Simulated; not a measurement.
# The substitutional impurity O_N in GaN (F-43m) at charge −1, part 2 of 2

How does the lattice of GaN (F-43m) respond to O_N at charge −1, and which states lie at the filling edge? The model is a cell of 54 host atoms with 1 N taken out and 1 O put in.

Plane-wave PAW DFT, r2SCAN; relaxation and single points of a defect supercell at fixed charge in a uniform background.

So far: Set-up; Relaxation, r2SCAN.

## (2) Relaxation, r2SCAN (continued)

Level of this step: plane-wave PAW DFT, r2SCAN; relaxation of all atoms of a defect supercell at fixed charge in a uniform background; PAW set soft_1.

Step by step:

```
step  energy less that of the first step (eV)  largest force component (eV/Å)
   1                                   0.0000                          1.5790
   2                                  -1.0458                          0.8569
   3                                  -1.4155                          0.0458
   4                                  -1.4142                          0.0696
   5                                  -1.4161                          0.0079
```

Relaxation step 4 was tried and not accepted.

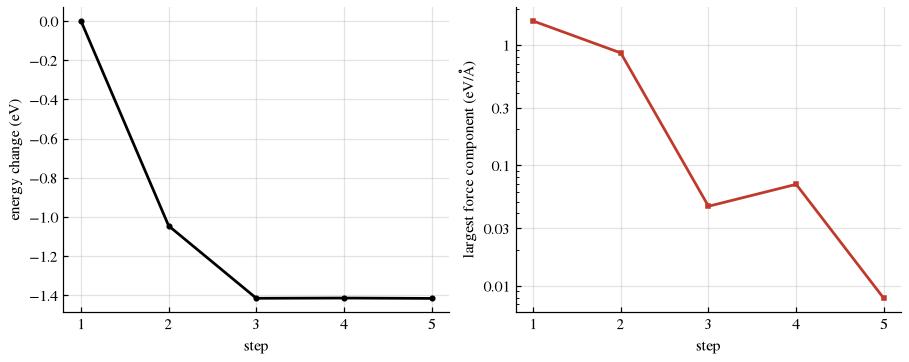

Energy and largest force along the relaxation.

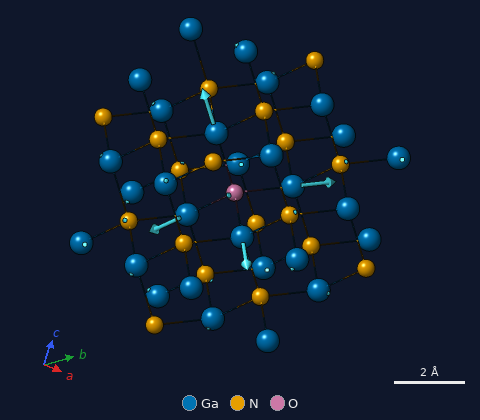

Displacements in the relaxation from the typed sites near the centre, exaggerated, the mean shift taken out; the longest in the cell stands for 0.07 Å.

The atoms that moved most (Å, from the sites as typed, ahead of the random displacement, the mean shift of all atoms taken out):

```
atom      dx      dy      dz  length
Ga27  -0.041  -0.041  -0.041   0.071
Ga33   0.037  -0.038   0.037   0.065
Ga45  -0.038   0.037   0.037   0.065
Ga29   0.037   0.037  -0.038   0.064
 O28  -0.004  -0.004  -0.004   0.007
 Ga9  -0.006   0.001   0.001   0.006
Ga25   0.000   0.001  -0.006   0.006
Ga21   0.001  -0.006   0.001   0.006
```

The largest force component ends at 0.0079 eV/Å, within the tolerance of 0.02 eV/Å. The energy fell by 1.42 eV, counted from the randomly displaced start.

Neighbours of O28 at the end:

```
atom  distance (Å)
Ga27         2.011
Ga33         2.014
Ga29         2.015
Ga45         2.015
 N10         3.177
 N26         3.177
 N22         3.177
 N16         3.182
 N32         3.182
 N12         3.182
 N44         3.182
 N40         3.182
 N24         3.183
 N30         3.190
 N34         3.190
 N46         3.190
```

## (3) Levels and charges at this geometry

This run also reports how far each state near the gap is spread, and the spin density at the nuclei.

The input, qm1_M2.point/input.yaml:

```yaml
crystal:
  checkpoint: "../qm1_M2.relax.run"
  host: checkpoint
total_charge: -1
basis:
  ecutwfc: 500
  xc_grid: 2
hamiltonian:
  xc: r2scan
  pseudopotentials: { kind: paw, paw: { folder: soft_1 } }
kpoints:
  mp_grid: { grid: [2, 2, 2], shift: [0.5, 0.5, 0.5] }
magnetization:
  spin_polarized: true
  initial_magnetization: 2
  spin_locking: { lock_magnetization: hard }
scf:
  occupations: { method: fixed }
  max_iter: 80
output:
  forces: true
  eigenvalues: true
  charged_corrections:
    epsilon: 6.0
    static_epsilon: 10.56
    defect_position: [0.416667, 0.416667, 0.416667]
  eigenstates: { localisation: true }
  populations: true
  efg: {}
checkpoint:
  read: "../qm1_M2.relax.run"
  write: "../qm1_M2.point.run"
  compress: false
  write_wavefunctions: false
  write_every: 100000
```

Command:

```sh
> dft run input.yaml --threads 4 --pin off --max-ram 15073MiB --backend cpu --events-out ev --progress --plain --runs-dir out
```

Numbers of over 12 decimals in the logs are rounded to 6 here.

The program printed:

```text
[...]
crystal.checkpoint: the structure is that of <dir>, a `relax` run, at its step 5: its result, under r2scan at a charge of -1 e; 54 atoms read, 0 with a starting moment; crystal.structure_sha256 for this input is
[...]
Crystal: 54 atoms, lattice volume = 614.353 Å³
Basis set: ecut = 500 eV, 15593 PW (Γ), exchange–correlation on 144×144×144 points (8 copies of the dense FFT grid, shifted against one another)
Bands: 299, of which v1, the nominal top of the filled ones, is band 244 counted from 1 (243 counted from 0)
Symmetry: 1 space group operations
[...]
k-points: 4 of 8 (time reversal used)
[...]
Stability of the state it starts from, as read at its close in the collinear treatment: not read, because the mixer in use, unlike msr1, does not test its closes by its own steps (another_mixer); its run was given moments
Starting moments: Σ|m| = 2 μB on 54 of 54 sites; this step starts from the density that it was given
[...]
SCF iter   1: F=—  HF=-112930.292834 eV  |F-HF|=—  |Δ(HF+E_count)|=         —  Δρ=8.43e-7 (↑8.43e-7 ↓8.17e-7)  dr2=1.16e-8  dr2_τ=6.85e-11  dr2_m=1.13e-11  M=2.000 μB ∫|m|=2.073 μB  β_m=1.20  ethr=1.10e-11  ⟨swp⟩=3.0  Hψ=5901  notcnv=0
[...]
SCF iter   2: F=-112930.292834 eV  HF=-112930.292834 eV  |F-HF|=1.51e-8  |Δ(HF+E_count)|=   1.55e-8  Δρ=6.63e-7 (↑6.63e-7 ↓6.62e-7)  dr2=7.76e-9  dr2_τ=3.93e-11  dr2_m=6.21e-13  M=2.000 μB ∫|m|=2.073 μB  ethr=2.38e-12  ⟨swp⟩=2.0  Hψ=4376  notcnv=0
SCF 1 converged in 2 iterations: F = -112930.292834 eV  dr2 = 7.76e-9
[...]
this state was not tested for a lower state beside it, because the mixer in use, unlike msr1, does not test its closes by its own steps (another_mixer; see scf.mixing.algorithm and scf.lower_state_search)
SCF converged after 2 iterations
Magnetization: 2.0000 μB (245.0000 up, 243.0000 down)
Absolute magnetization: 2.0348 μB (∫|ρ↑−ρ↓|, with the PAW one-centre terms)
[...]
Per-site moments (μB) at R_I (Å): [(0.00405186, 0.803096), (0.021130, 0.802810), (0.00701154, 0.802872), [... 51 left out ...]
Free energy (F): -112930.292834 eV
[...]
Internal energy: -112930.292834 eV  (E = F + TS)
E sigma→0 (E₀):  -112930.292834 eV
Fermi energy:    12.759042 (↑ 13.391330, ↓ 9.336422) eV
[...]
--- Forces (eV/Å), atoms counted from 1 ---
  atom   1  Ga    -0.00029506    -0.00081018     0.00330697
  atom   2  N      0.00062684     0.00355071     0.00081387
  [... 9 atoms left out ...]
  atom  12  N      0.00165813    -0.00096827     0.00143887
  [... 11 atoms left out ...]
  atom  24  N     -0.00171282     0.00064355     0.00147203
  [... 2 atoms left out ...]
  atom  27  Ga     0.00477167     0.00460253     0.00692779
  atom  28  O      0.00267661     0.00609771     0.00417871
  atom  29  Ga    -0.00569426    -0.00533126     0.00439307
  atom  30  N      0.00092897     0.00059209    -0.00007587
  [... 2 atoms left out ...]
  atom  33  Ga    -0.00618128     0.00418071    -0.00571983
  atom  34  N     -0.00130321    -0.00056938     0.00092871
  [... 10 atoms left out ...]
  atom  45  Ga     0.00425204    -0.00769294    -0.00597232
  atom  46  N     -0.00031796    -0.00153412     0.00075439
  [... 8 atoms left out ...]
  max |Σ_I F_I| component: 7.52e-3 eV/Å
--- PAW observables at the nuclei: V_zz in 10²¹ V/m², potentials from the cell's mean, atoms counted from 1 ---
  [... 22 lines on atoms farther from the defect left out ...]
  atom  12  N  V_zz =    +0.258284   η = 0.4373   by run symmetry: allowed
            electrostatic potential = -517.931733 V   contact ρ = 1412.887519 e/Å³   contact ρ_s (e/Å³): all electrons +0.874991, valence +0.867739
  [... 22 lines on atoms farther from the defect left out ...]
  atom  24  N  V_zz =    +0.258623   η = 0.4464   by run symmetry: allowed
[...]
atom  27  Ga V_zz =    +8.525564   η = 0.0006   by run symmetry: allowed
[...]
atom  28  O  V_zz =    +0.135954   η = 0.0479   by run symmetry: allowed
[...]
atom  29  Ga V_zz =    +8.379652   η = 0.0312   by run symmetry: allowed
[...]
atom  30  N  V_zz =    +0.352016   η = 0.6209   by run symmetry: allowed
[...]
atom  33  Ga V_zz =    +8.378658   η = 0.0316   by run symmetry: allowed
[...]
atom  34  N  V_zz =    +0.351449   η = 0.6148   by run symmetry: allowed
[...]
atom  45  Ga V_zz =    +8.390708   η = 0.0316   by run symmetry: allowed
[...]
atom  46  N  V_zz =    +0.352160   η = 0.6174   by run symmetry: allowed
[...]
--- Charged-cell corrections in eV (Makov–Payne, q = -1.000 e, ε = 6.000 of the electrons, 10.560 with the ions) ---
[...]
E_corr1          = +0.407697  (monopole, q²α_M/2εL)
  F Makov-Payne    = n/a  (the rows are of the electrons' constant alone; dft place-levels tells what screens the charge)
[...]
--- Band table (eV; the first three rows and the last of 8) ---
[...]
[... further k-points left out ...]
--- Löwdin populations: 54 sites ---
  site symbol       q [e]    m [muB]
     0     Ga     12.1912     0.0241
     1      N      5.8178     0.0269
  [... 9 atoms left out ...]
    11      N      5.8140     0.0332
  [... 11 atoms left out ...]
    23      N      5.8140     0.0332
  [... 2 atoms left out ...]
    26     Ga     12.1870     0.0989
    27      O      6.6901     0.0711
    28     Ga     12.1917     0.1062
    29      N      5.8138     0.0335
  [... 2 atoms left out ...]
    32     Ga     12.1916     0.1061
    33      N      5.8138     0.0336
  [... 10 atoms left out ...]
    44     Ga     12.1918     0.1062
    45      N      5.8138     0.0336
  [... 8 atoms left out ...]
  spilling = 0.001803 (of n_electrons = 488.000000)
```

Run time: 91 s. Hardware: 4 threads of Intel Xeon Platinum 8375C at 2.90GHz (Ice Lake), shared host; peak memory 4.8 GiB.

States next to the filling edge at the first k-point, on the run's own zero (eigenstates.tsv). The participation number counts the atoms that a state is spread over, of 54; bands count from 0.

```
spin  band  energy (eV)  occupation  participation  largest share on  share
down   237        8.630        1.00           31.1               N54   0.06
down   238        8.662        1.00           32.8               N32   0.04
down   239        8.879        1.00           35.0                N2   0.04
down   240        8.879        1.00           35.0                N2   0.04
down   241        9.336        1.00           32.9               N14   0.04
down   242        9.336        1.00           32.9                N6   0.04
down   243       12.127        0.00           50.1               O28   0.04
down   244       13.644        0.00           29.4               O28   0.09
down   245       13.992        0.00           51.5              Ga27   0.04
down   246       14.121        0.00           50.6              Ga19   0.03
down   247       14.121        0.00           50.6               Ga3   0.03
  up   239        8.832        1.00           35.0                N2   0.04
  up   240        8.832        1.00           35.0                N2   0.04
  up   241        9.291        1.00           32.6               N14   0.04
  up   242        9.291        1.00           32.6                N6   0.04
  up   243       11.949        1.00           47.3               O28   0.05
  up   244       13.391        1.00           29.5               O28   0.09
  up   245       13.863        0.00           50.7              Ga27   0.04
  up   246       13.973        0.00           50.6              Ga19   0.03
  up   247       13.973        0.00           50.6              Ga45   0.03
  up   248       14.227        0.00           50.3              Ga53   0.04
  up   249       14.476        0.00           46.3              Ga33   0.05
```

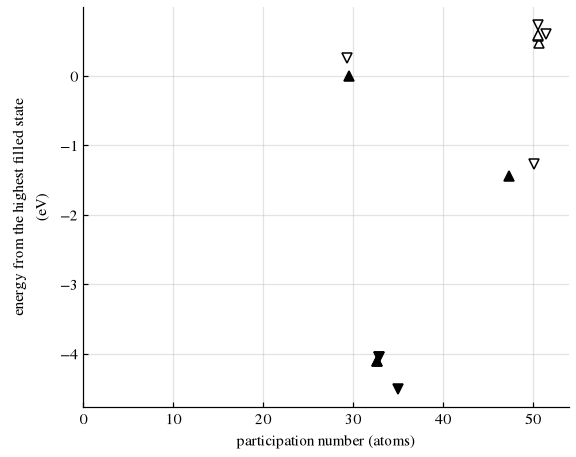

States next to the filling edge at the first k-point: energy against spread. Filled marks are occupied, open marks empty; triangles up and down are the spins.

Under r2SCAN at the first k-point of a 2×2×2 shifted mesh, the highest filled state is spin up, spread over 30 of 54 atoms, and the lowest empty one, 1.26 eV below it, is spin down, spread over 50 of 54 atoms.

Löwdin populations of the atoms near the centre, and their excess over far atoms of the same element, which can also hold differences between inequivalent host sites (the log counts sites from 0):

```
atom  distance from the centre (Å)  electrons  excess
 O28                          0.02      6.690       -
Ga29                          2.01     12.192  -0.003
Ga45                          2.01     12.192  -0.003
Ga33                          2.01     12.192  -0.003
Ga27                          2.03     12.187  -0.008
 N30                          3.17      5.814  -0.004
 N24                          3.18      5.814  -0.004
 N46                          3.18      5.814  -0.004
```

The largest moments in the atoms' spheres: O28 0.04, N46 0.03, N34 0.03, N30 0.03, N22 0.03, N10 0.03 μB.

Contact couplings A = (2/3) μ0 ge μB gN μN ρs / (2S h), for each element's most abundant magnetic isotope:

```
atom  isotope  distance from the centre (Å)  contact spin density (e/Å³)  A (MHz)
Ga45     69Ga                          2.01                         3.34    266.1
Ga29     69Ga                          2.01                         3.34    265.9
Ga33     69Ga                          2.01                         3.33    265.6
Ga27     69Ga                          2.03                         2.85    226.9
 O28      17O                          0.02                         4.95   -222.1
 Ga3     69Ga                          4.90                         1.15     91.8
 Ga7     69Ga                          4.90                         1.15     91.7
Ga19     69Ga                          4.90                         1.15     91.7
 Ga9     69Ga                          4.90                         1.14     90.5
Ga21     69Ga                          4.90                         1.14     90.5
```

## (4) Results

```
charge                                                                 : −1
total moment                                                           : 2.00 μB, locked in the input
energy over the lowest state of this charge, uncorrected               : 0.62 eV
energy gained in the first finished relaxation of this state as set up : 1.42 eV, from the randomly displaced start
largest displacement from the ideal sites                              : 0.07 Å
neighbours of O28                                                      : Ga 2.01, Ga 2.01, Ga 2.01, Ga 2.01, N 3.18, N 3.18, N 3.18, N 3.18, N 3.18, N 3.18, N 3.18, N 3.18, N 3.18, N 3.19 Å
move of O28 off its site                                               : 0.01 Å
highest filled state at the first k-point                              : spin up, spread over 30 of 54 atoms
lowest empty state at the first k-point                                : 1.26 eV below it, spin down, spread over 50 of 54 atoms
```

In words: At charge −1 the cell relaxes by 1.42 eV from its start (a figure that depends in part on that start) in its first finished relaxation; after the last one (r2SCAN) atoms stand up to 0.07 Å from the ideal sites; at the first k-point the highest filled state is spread over 30 of 54 atoms and the lowest empty one lies 1.26 eV below it. Another run of this charge, with another spin or start, lies 0.62 eV lower under r2SCAN at a 2×2×2 shifted mesh, so this is not the ground state. The energy fell by 1.416 eV from the randomly displaced start; against the sites as typed, Ga27 ends farthest off, by 0.07 Å, once the mean shift is taken out. Under r2SCAN the spin or a carrier reads as spread out; as far as it is, those hyperfine couplings shrink as the cell grows and aren't those of a centre alone. Keep in mind: r2SCAN makes the gap too small and tends to spread out bound carriers.

[Logs are printed without paths, hosts, clocks, repeated set-up lines and the standing remarks that a program may print on its own settings, such as how far it seeks lower states.]

[Hosts, paths, dates, database ids (printed as entryN), source tags and the programs' standing remarks are cut or masked in the printed files.]

[A defect's name tells the site on which it was built; relaxed atoms can leave that site.]

[For some hosts the program warned that the k-mesh of the response run may be too coarse for force constants and the static dielectric constant; such warnings are not shown here.]
